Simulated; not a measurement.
Run report: SnH3Cl3O, molecular dynamics (part 1 of 3)

- system: SnH3Cl3O
- method: RKS BHLYP/def2-SVP

It belongs to a series of runs on one base structure; here: dynamics from the highest image of the converged band. Figures and captions count atoms from 1; the log counts them from 0 in places.

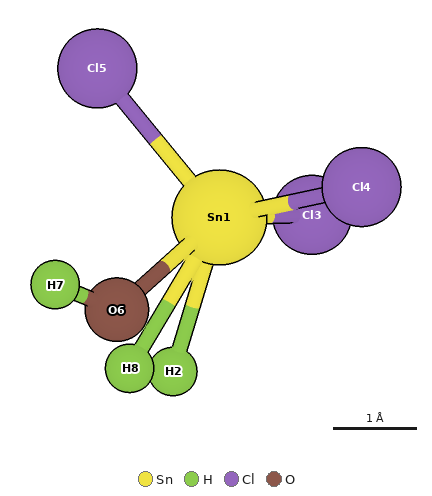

**Figure 1.** The structure as given in the input (ball-and-stick view, seen at a tilt; atoms are numbered from 1 in the order of the input). Sticks mark near contacts.

Input file
```yaml
crystal:
  periodic: [false, false, false]
  atoms:
    - { symbol: Sn, position_ang: [-0.337027, 0.007429, -0.205814] }
    - { symbol: H, position_ang: [0.011912, 0.006259, 1.793342] }
    - { symbol: Cl, position_ang: [2.000959, 0.00529, -0.345191] }
    - { symbol: Cl, position_ang: [-0.925281, 1.924376, -1.377057] }
    - { symbol: Cl, position_ang: [-0.913126, -1.96585, -1.304461] }
    - { symbol: O, position_ang: [-1.984799, -0.016924, 1.08463] }
    - { symbol: H, position_ang: [-2.807167, -0.507865, 0.998812] }
    - { symbol: H, position_ang: [-0.941571, -0.082415, 1.832337] }
basis:
  gaussian: { orbitals: def2-SVP }
hamiltonian:
  xc: { name: BHLYP }
md:
  timestep: 0.5
  n_steps: 200
  ensemble: nve
  temperature: 100.0
  initial_velocities: maxwell_boltzmann
  seed: 7341
```

Machine: 2 threads of AMD EPYC (Zen 5), 32 GiB of memory available, shared host.

Command:
```bash
dft run input.yaml --threads 2 --pin off --max-ram 3072MiB --backend cpu --events-out ev --progress --plain --runs-dir out
```

The program's output
```
Engine: dft, x86_64-unknown-linux-gnu
Functional definition: BHLYP
  parameter a = 0.5
  exchange = (1 - a)*b88_x + a*exact_x
  correlation = lyp_c
1177 factors; integrals over basis functions are off by at most 4.4e-4 eV
mean field evaluation 1: about -45476.2819 eV, gradient 4.5e1 eV
mean field evaluation 2: about -45472.9703 eV, gradient 6.2e1 eV
mean field evaluation 4: about -45480.3489 eV, gradient 2.1e0 eV
mean field evaluation 8: about -45480.3665 eV, gradient 7.0e-2 eV
mean field -45480.36651543 eV, -1671.3726417424 hartree, gradient 6.5e-5 eV, S^2 0.000000; 0 other end points of the search recorded, 0 dependent functions left out
the calculation of the forces begins
reference -45480.36668862 eV, -1671.3726481070 hartree; 42, 42 occupied and 67, 67 virtual orbitals, 1177 factors
md step     0: t =     0.00 fs  T =   100.0 K  F+E_penalty+E_count = -45480.36651543 eV  E_kin = 0.077556 eV  conserved = -45480.28895943 eV  (25 SCF iters)
these checks for a lower state are left out or cut short: starts, cluster_reference, orbital_swaps, neighbouring_geometries, increment
1177 factors; integrals over basis functions are off by at most 4.3e-4 eV
mean field evaluation 16: about -45480.3579 eV, gradient 5.2e-1 eV
mean field -45480.36500487 eV, -1671.3725862302 hartree, gradient 1.5e-5 eV, S^2 0.000000; 0 other end points of the search recorded, 0 dependent functions left out
the calculation of the forces begins
reference -45480.36517808 eV, -1671.3725925956 hartree; 42, 42 occupied and 67, 67 virtual orbitals, 1177 factors
md step     1: t =     0.50 fs  T =    98.1 K  F+E_penalty+E_count = -45480.36500487 eV  E_kin = 0.076094 eV  conserved = -45480.28891082 eV  (31 SCF iters)
[... from here on the SCF iterations and repeated set-up lines of each step are left out, up to the last step ...]
md step     2: t =     1.00 fs  T =    94.1 K  F+E_penalty+E_count = -45480.36181256 eV  E_kin = 0.072991 eV  conserved = -45480.28882175 eV  (25 SCF iters)
md step     3: t =     1.50 fs  T =    89.7 K  F+E_penalty+E_count = -45480.35830527 eV  E_kin = 0.069570 eV  conserved = -45480.28873526 eV  (24 SCF iters)
md step     4: t =     2.00 fs  T =    86.6 K  F+E_penalty+E_count = -45480.35582603 eV  E_kin = 0.067138 eV  conserved = -45480.28868762 eV  (24 SCF iters)
md step     5: t =     2.50 fs  T =    85.6 K  F+E_penalty+E_count = -45480.35511924 eV  E_kin = 0.066423 eV  conserved = -45480.28869607 eV  (24 SCF iters)
md step     6: t =     3.00 fs  T =    86.8 K  F+E_penalty+E_count = -45480.35605388 eV  E_kin = 0.067299 eV  conserved = -45480.28875449 eV  (24 SCF iters)
md step     7: t =     3.50 fs  T =    88.8 K  F+E_penalty+E_count = -45480.35772368 eV  E_kin = 0.068889 eV  conserved = -45480.28883467 eV  (25 SCF iters)
md step     8: t =     4.00 fs  T =    90.3 K  F+E_penalty+E_count = -45480.35889624 eV  E_kin = 0.070001 eV  conserved = -45480.28889515 eV  (25 SCF iters)
md step     9: t =     4.50 fs  T =    90.0 K  F+E_penalty+E_count = -45480.35866312 eV  E_kin = 0.069765 eV  conserved = -45480.28889824 eV  (25 SCF iters)
md step    10: t =     5.00 fs  T =    87.9 K  F+E_penalty+E_count = -45480.35701427 eV  E_kin = 0.068182 eV  conserved = -45480.28883239 eV  (26 SCF iters)
md step    11: t =     5.50 fs  T =    85.4 K  F+E_penalty+E_count = -45480.35499545 eV  E_kin = 0.066269 eV  conserved = -45480.28872665 eV  (25 SCF iters)
md step    12: t =     6.00 fs  T =    84.6 K  F+E_penalty+E_count = -45480.35424558 eV  E_kin = 0.065605 eV  conserved = -45480.28864032 eV  (25 SCF iters)
md step    13: t =     6.50 fs  T =    87.0 K  F+E_penalty+E_count = -45480.35609098 eV  E_kin = 0.067465 eV  conserved = -45480.28862550 eV  (25 SCF iters)
md step    14: t =     7.00 fs  T =    92.9 K  F+E_penalty+E_count = -45480.36076259 eV  E_kin = 0.072074 eV  conserved = -45480.28868844 eV  (25 SCF iters)
md step    15: t =     7.50 fs  T =   101.2 K  F+E_penalty+E_count = -45480.36730390 eV  E_kin = 0.078520 eV  conserved = -45480.28878420 eV  (30 SCF iters)
md step    16: t =     8.00 fs  T =   110.1 K  F+E_penalty+E_count = -45480.37424750 eV  E_kin = 0.085398 eV  conserved = -45480.28884987 eV  (30 SCF iters)
md step    17: t =     8.50 fs  T =   118.3 K  F+E_penalty+E_count = -45480.38057366 eV  E_kin = 0.091728 eV  conserved = -45480.28884592 eV  (30 SCF iters)
md step    18: t =     9.00 fs  T =   125.8 K  F+E_penalty+E_count = -45480.38632976 eV  E_kin = 0.097555 eV  conserved = -45480.28877488 eV  (30 SCF iters)
md step    19: t =     9.50 fs  T =   134.0 K  F+E_penalty+E_count = -45480.39261390 eV  E_kin = 0.103942 eV  conserved = -45480.28867219 eV  (27 SCF iters)
md step    20: t =    10.00 fs  T =   145.0 K  F+E_penalty+E_count = -45480.40104365 eV  E_kin = 0.112460 eV  conserved = -45480.28858396 eV  (30 SCF iters)
md step    21: t =    10.50 fs  T =   160.5 K  F+E_penalty+E_count = -45480.41304114 eV  E_kin = 0.124494 eV  conserved = -45480.28854753 eV  (30 SCF iters)
md step    22: t =    11.00 fs  T =   181.4 K  F+E_penalty+E_count = -45480.42924597 eV  E_kin = 0.140666 eV  conserved = -45480.28857966 eV  (31 SCF iters)
md step    23: t =    11.50 fs  T =   207.1 K  F+E_penalty+E_count = -45480.44925620 eV  E_kin = 0.160585 eV  conserved = -45480.28867099 eV  (30 SCF iters)
md step    24: t =    12.00 fs  T =   236.0 K  F+E_penalty+E_count = -45480.47178791 eV  E_kin = 0.183001 eV  conserved = -45480.28878663 eV  (30 SCF iters)
md step    25: t =    12.50 fs  T =   266.1 K  F+E_penalty+E_count = -45480.49523835 eV  E_kin = 0.206365 eV  conserved = -45480.28887376 eV  (30 SCF iters)
md step    26: t =    13.00 fs  T =   296.1 K  F+E_penalty+E_count = -45480.51850215 eV  E_kin = 0.229619 eV  conserved = -45480.28888317 eV  (30 SCF iters)
md step    27: t =    13.50 fs  T =   326.1 K  F+E_penalty+E_count = -45480.54169987 eV  E_kin = 0.252901 eV  conserved = -45480.28879900 eV  (30 SCF iters)
md step    28: t =    14.00 fs  T =   358.1 K  F+E_penalty+E_count = -45480.56636252 eV  E_kin = 0.277700 eV  conserved = -45480.28866272 eV  (31 SCF iters)
md step    29: t =    14.50 fs  T =   394.8 K  F+E_penalty+E_count = -45480.59475285 eV  E_kin = 0.306192 eV  conserved = -45480.28856103 eV  (31 SCF iters)
md step    30: t =    15.00 fs  T =   438.3 K  F+E_penalty+E_count = -45480.62852502 eV  E_kin = 0.339949 eV  conserved = -45480.28857563 eV  (31 SCF iters)
md step    31: t =    15.50 fs  T =   488.4 K  F+E_penalty+E_count = -45480.66750608 eV  E_kin = 0.378785 eV  conserved = -45480.28872120 eV  (31 SCF iters)
md step    32: t =    16.00 fs  T =   542.3 K  F+E_penalty+E_count = -45480.70949318 eV  E_kin = 0.420563 eV  conserved = -45480.28892983 eV  (30 SCF iters)
md step    33: t =    16.50 fs  T =   596.0 K  F+E_penalty+E_count = -45480.75129347 eV  E_kin = 0.462197 eV  conserved = -45480.28909619 eV  (31 SCF iters)
md step    34: t =    17.00 fs  T =   646.2 K  F+E_penalty+E_count = -45480.79033473 eV  E_kin = 0.501189 eV  conserved = -45480.28914565 eV  (31 SCF iters)
md step    35: t =    17.50 fs  T =   692.1 K  F+E_penalty+E_count = -45480.82582686 eV  E_kin = 0.536754 eV  conserved = -45480.28907299 eV  (30 SCF iters)
md step    36: t =    18.00 fs  T =   734.9 K  F+E_penalty+E_count = -45480.85887208 eV  E_kin = 0.569938 eV  conserved = -45480.28893375 eV  (31 SCF iters)
md step    37: t =    18.50 fs  T =   777.3 K  F+E_penalty+E_count = -45480.89162229 eV  E_kin = 0.602813 eV  conserved = -45480.28880884 eV  (28 SCF iters)
md step    38: t =    19.00 fs  T =   821.7 K  F+E_penalty+E_count = -45480.92602108 eV  E_kin = 0.637255 eV  conserved = -45480.28876622 eV  (31 SCF iters)
md step    39: t =    19.50 fs  T =   868.9 K  F+E_penalty+E_count = -45480.96272975 eV  E_kin = 0.673895 eV  conserved = -45480.28883497 eV  (30 SCF iters)
md step    40: t =    20.00 fs  T =   917.6 K  F+E_penalty+E_count = -45481.00066824 eV  E_kin = 0.711676 eV  conserved = -45480.28899268 eV  (30 SCF iters)
md step    41: t =    20.50 fs  T =   964.7 K  F+E_penalty+E_count = -45481.03737280 eV  E_kin = 0.748203 eV  conserved = -45480.28916935 eV  (31 SCF iters)
md step    42: t =    21.00 fs  T =  1006.8 K  F+E_penalty+E_count = -45481.07009746 eV  E_kin = 0.780825 eV  conserved = -45480.28927267 eV  (31 SCF iters)
md step    43: t =    21.50 fs  T =  1041.8 K  F+E_penalty+E_count = -45481.09723595 eV  E_kin = 0.808000 eV  conserved = -45480.28923642 eV  (31 SCF iters)
md step    44: t =    22.00 fs  T =  1070.5 K  F+E_penalty+E_count = -45481.11929910 eV  E_kin = 0.830223 eV  conserved = -45480.28907624 eV  (31 SCF iters)
md step    45: t =    22.50 fs  T =  1095.7 K  F+E_penalty+E_count = -45481.13865595 eV  E_kin = 0.849759 eV  conserved = -45480.28889654 eV  (31 SCF iters)
md step    46: t =    23.00 fs  T =  1120.6 K  F+E_penalty+E_count = -45481.15794767 eV  E_kin = 0.869121 eV  conserved = -45480.28882684 eV  (30 SCF iters)
md step    47: t =    23.50 fs  T =  1146.6 K  F+E_penalty+E_count = -45481.17817238 eV  E_kin = 0.889254 eV  conserved = -45480.28891821 eV  (30 SCF iters)
md step    48: t =    24.00 fs  T =  1171.8 K  F+E_penalty+E_count = -45481.19793290 eV  E_kin = 0.908830 eV  conserved = -45480.28910261 eV  (30 SCF iters)
md step    49: t =    24.50 fs  T =  1192.9 K  F+E_penalty+E_count = -45481.21444745 eV  E_kin = 0.925195 eV  conserved = -45480.28925215 eV  (28 SCF iters)
md step    50: t =    25.00 fs  T =  1207.1 K  F+E_penalty+E_count = -45481.22546487 eV  E_kin = 0.936188 eV  conserved = -45480.28927693 eV  (31 SCF iters)
md step    51: t =    25.50 fs  T =  1213.9 K  F+E_penalty+E_count = -45481.23064330 eV  E_kin = 0.941470 eV  conserved = -45480.28917316 eV  (31 SCF iters)
md step    52: t =    26.00 fs  T =  1215.4 K  F+E_penalty+E_count = -45481.23161754 eV  E_kin = 0.942609 eV  conserved = -45480.28900877 eV  (29 SCF iters)
md step    53: t =    26.50 fs  T =  1214.7 K  F+E_penalty+E_count = -45481.23096976 eV  E_kin = 0.942098 eV  conserved = -45480.28887167 eV  (31 SCF iters)
md step    54: t =    27.00 fs  T =  1214.7 K  F+E_penalty+E_count = -45481.23086370 eV  E_kin = 0.942039 eV  conserved = -45480.28882451 eV  (30 SCF iters)
md step    55: t =    27.50 fs  T =  1216.1 K  F+E_penalty+E_count = -45481.23205706 eV  E_kin = 0.943177 eV  conserved = -45480.28887990 eV  (31 SCF iters)
md step    56: t =    28.00 fs  T =  1218.1 K  F+E_penalty+E_count = -45481.23370271 eV  E_kin = 0.944705 eV  conserved = -45480.28899738 eV  (28 SCF iters)
md step    57: t =    28.50 fs  T =  1218.3 K  F+E_penalty+E_count = -45481.23398511 eV  E_kin = 0.944882 eV  conserved = -45480.28910285 eV  (30 SCF iters)
md step    58: t =    29.00 fs  T =  1214.8 K  F+E_penalty+E_count = -45481.23127239 eV  E_kin = 0.942143 eV  conserved = -45480.28912966 eV  (30 SCF iters)
md step    59: t =    29.50 fs  T =  1207.0 K  F+E_penalty+E_count = -45481.22515718 eV  E_kin = 0.936100 eV  conserved = -45480.28905749 eV  (29 SCF iters)
md step    60: t =    30.00 fs  T =  1196.3 K  F+E_penalty+E_count = -45481.21674925 eV  E_kin = 0.927818 eV  conserved = -45480.28893107 eV  (29 SCF iters)
md step    61: t =    30.50 fs  T =  1185.2 K  F+E_penalty+E_count = -45481.20800208 eV  E_kin = 0.919178 eV  conserved = -45480.28882360 eV  (30 SCF iters)
md step    62: t =    31.00 fs  T =  1175.7 K  F+E_penalty+E_count = -45481.20060143 eV  E_kin = 0.911819 eV  conserved = -45480.28878237 eV  (30 SCF iters)
md step    63: t =    31.50 fs  T =  1168.7 K  F+E_penalty+E_count = -45481.19522980 eV  E_kin = 0.906419 eV  conserved = -45480.28881039 eV  (30 SCF iters)
md step    64: t =    32.00 fs  T =  1163.9 K  F+E_penalty+E_count = -45481.19154111 eV  E_kin = 0.902673 eV  conserved = -45480.28886784 eV  (30 SCF iters)
md step    65: t =    32.50 fs  T =  1160.1 K  F+E_penalty+E_count = -45481.18866622 eV  E_kin = 0.899743 eV  conserved = -45480.28892341 eV  (30 SCF iters)
md step    66: t =    33.00 fs  T =  1156.3 K  F+E_penalty+E_count = -45481.18576486 eV  E_kin = 0.896814 eV  conserved = -45480.28895073 eV  (30 SCF iters)
md step    67: t =    33.50 fs  T =  1152.1 K  F+E_penalty+E_count = -45481.18243720 eV  E_kin = 0.893494 eV  conserved = -45480.28894284 eV  (30 SCF iters)
md step    68: t =    34.00 fs  T =  1147.4 K  F+E_penalty+E_count = -45481.17882893 eV  E_kin = 0.889915 eV  conserved = -45480.28891346 eV  (30 SCF iters)
md step    69: t =    34.50 fs  T =  1143.1 K  F+E_penalty+E_count = -45481.17541547 eV  E_kin = 0.886528 eV  conserved = -45480.28888704 eV  (27 SCF iters)
md step    70: t =    35.00 fs  T =  1139.5 K  F+E_penalty+E_count = -45481.17263020 eV  E_kin = 0.883751 eV  conserved = -45480.28887931 eV  (27 SCF iters)
md step    71: t =    35.50 fs  T =  1136.9 K  F+E_penalty+E_count = -45481.17063408 eV  E_kin = 0.881752 eV  conserved = -45480.28888227 eV  (26 SCF iters)
md step    72: t =    36.00 fs  T =  1135.4 K  F+E_penalty+E_count = -45481.16942759 eV  E_kin = 0.880556 eV  conserved = -45480.28887168 eV  (27 SCF iters)
md step    73: t =    36.50 fs  T =  1135.1 K  F+E_penalty+E_count = -45481.16918848 eV  E_kin = 0.880357 eV  conserved = -45480.28883151 eV  (27 SCF iters)
md step    74: t =    37.00 fs  T =  1136.8 K  F+E_penalty+E_count = -45481.17044733 eV  E_kin = 0.881655 eV  conserved = -45480.28879214 eV  (27 SCF iters)
md step    75: t =    37.50 fs  T =  1141.0 K  F+E_penalty+E_count = -45481.17369423 eV  E_kin = 0.884895 eV  conserved = -45480.28879970 eV  (26 SCF iters)
md step    76: t =    38.00 fs  T =  1147.3 K  F+E_penalty+E_count = -45481.17867546 eV  E_kin = 0.889800 eV  conserved = -45480.28887561 eV  (30 SCF iters)
md step    77: t =    38.50 fs  T =  1154.2 K  F+E_penalty+E_count = -45481.18411101 eV  E_kin = 0.895138 eV  conserved = -45480.28897276 eV  (27 SCF iters)
md step    78: t =    39.00 fs  T =  1159.7 K  F+E_penalty+E_count = -45481.18841322 eV  E_kin = 0.899406 eV  conserved = -45480.28900763 eV  (27 SCF iters)
md step    79: t =    39.50 fs  T =  1163.0 K  F+E_penalty+E_count = -45481.19093098 eV  E_kin = 0.901991 eV  conserved = -45480.28893972 eV  (27 SCF iters)
md step    80: t =    40.00 fs  T =  1165.3 K  F+E_penalty+E_count = -45481.19256909 eV  E_kin = 0.903756 eV  conserved = -45480.28881293 eV  (27 SCF iters)
md step    81: t =    40.50 fs  T =  1168.8 K  F+E_penalty+E_count = -45481.19517567 eV  E_kin = 0.906461 eV  conserved = -45480.28871498 eV  (27 SCF iters)
md step    82: t =    41.00 fs  T =  1175.3 K  F+E_penalty+E_count = -45481.20024496 eV  E_kin = 0.911538 eV  conserved = -45480.28870678 eV  (27 SCF iters)
md step    83: t =    41.50 fs  T =  1185.2 K  F+E_penalty+E_count = -45481.20798074 eV  E_kin = 0.919196 eV  conserved = -45480.28878488 eV  (26 SCF iters)
md step    84: t =    42.00 fs  T =  1197.1 K  F+E_penalty+E_count = -45481.21729708 eV  E_kin = 0.928399 eV  conserved = -45480.28889816 eV  (27 SCF iters)
md step    85: t =    42.50 fs  T =  1208.9 K  F+E_penalty+E_count = -45481.22655687 eV  E_kin = 0.937571 eV  conserved = -45480.28898539 eV  (27 SCF iters)
md step    86: t =    43.00 fs  T =  1219.1 K  F+E_penalty+E_count = -45481.23450827 eV  E_kin = 0.945507 eV  conserved = -45480.28900097 eV  (27 SCF iters)
md step    87: t =    43.50 fs  T =  1227.6 K  F+E_penalty+E_count = -45481.24099671 eV  E_kin = 0.952068 eV  conserved = -45480.28892884 eV  (26 SCF iters)
md step    88: t =    44.00 fs  T =  1235.7 K  F+E_penalty+E_count = -45481.24719389 eV  E_kin = 0.958395 eV  conserved = -45480.28879852 eV  (28 SCF iters)
md step    89: t =    44.50 fs  T =  1246.1 K  F+E_penalty+E_count = -45481.25511656 eV  E_kin = 0.966430 eV  conserved = -45480.28868671 eV  (29 SCF iters)
md step    90: t =    45.00 fs  T =  1260.7 K  F+E_penalty+E_count = -45481.26642960 eV  E_kin = 0.977746 eV  conserved = -45480.28868351 eV  (30 SCF iters)
md step    91: t =    45.50 fs  T =  1279.4 K  F+E_penalty+E_count = -45481.28109925 eV  E_kin = 0.992278 eV  conserved = -45480.28882145 eV  (30 SCF iters)
md step    92: t =    46.00 fs  T =  1299.6 K  F+E_penalty+E_count = -45481.29694704 eV  E_kin = 1.007916 eV  conserved = -45480.28903142 eV  (30 SCF iters)
md step    93: t =    46.50 fs  T =  1317.2 K  F+E_penalty+E_count = -45481.31072615 eV  E_kin = 1.021545 eV  conserved = -45480.28918124 eV  (30 SCF iters)
md step    94: t =    47.00 fs  T =  1329.3 K  F+E_penalty+E_count = -45481.32012588 eV  E_kin = 1.030954 eV  conserved = -45480.28917237 eV  (30 SCF iters)
md step    95: t =    47.50 fs  T =  1336.1 K  F+E_penalty+E_count = -45481.32527165 eV  E_kin = 1.036263 eV  conserved = -45480.28900898 eV  (30 SCF iters)
md step    96: t =    48.00 fs  T =  1340.8 K  F+E_penalty+E_count = -45481.32865281 eV  E_kin = 1.039857 eV  conserved = -45480.28879626 eV  (30 SCF iters)
md step    97: t =    48.50 fs  T =  1347.2 K  F+E_penalty+E_count = -45481.33352348 eV  E_kin = 1.044855 eV  conserved = -45480.28866848 eV  (30 SCF iters)
md step    98: t =    49.00 fs  T =  1357.9 K  F+E_penalty+E_count = -45481.34184938 eV  E_kin = 1.053146 eV  conserved = -45480.28870307 eV  (26 SCF iters)
md step    99: t =    49.50 fs  T =  1372.2 K  F+E_penalty+E_count = -45481.35311914 eV  E_kin = 1.064248 eV  conserved = -45480.28887138 eV  (34 SCF iters)
md step   100: t =    50.00 fs  T =  1387.0 K  F+E_penalty+E_count = -45481.36473578 eV  E_kin = 1.075668 eV  conserved = -45480.28906811 eV  (34 SCF iters)
md step   101: t =    50.50 fs  T =  1398.3 K  F+E_penalty+E_count = -45481.37363553 eV  E_kin = 1.084461 eV  conserved = -45480.28917464 eV  (34 SCF iters)
md step   102: t =    51.00 fs  T =  1404.1 K  F+E_penalty+E_count = -45481.37812580 eV  E_kin = 1.089000 eV  conserved = -45480.28912546 eV  (34 SCF iters)
md step   103: t =    51.50 fs  T =  1405.4 K  F+E_penalty+E_count = -45481.37890292 eV  E_kin = 1.089958 eV  conserved = -45480.28894508 eV  (34 SCF iters)
md step   104: t =    52.00 fs  T =  1405.4 K  F+E_penalty+E_count = -45481.37867461 eV  E_kin = 1.089934 eV  conserved = -45480.28874094 eV  (34 SCF iters)
md step   105: t =    52.50 fs  T =  1407.9 K  F+E_penalty+E_count = -45481.38052907 eV  E_kin = 1.091890 eV  conserved = -45480.28863883 eV  (34 SCF iters)
md step   106: t =    53.00 fs  T =  1414.9 K  F+E_penalty+E_count = -45481.38601522 eV  E_kin = 1.097316 eV  conserved = -45480.28869915 eV  (34 SCF iters)
md step   107: t =    53.50 fs  T =  1425.2 K  F+E_penalty+E_count = -45481.39422378 eV  E_kin = 1.105350 eV  conserved = -45480.28887394 eV  (34 SCF iters)
```

The BHLYP/def2-SVP dynamics run behind this (8 atoms in its input) needed 5.4 min on 2 threads of AMD EPYC 9R45 (Zen 5). The machine was shared, and the program was a development build.
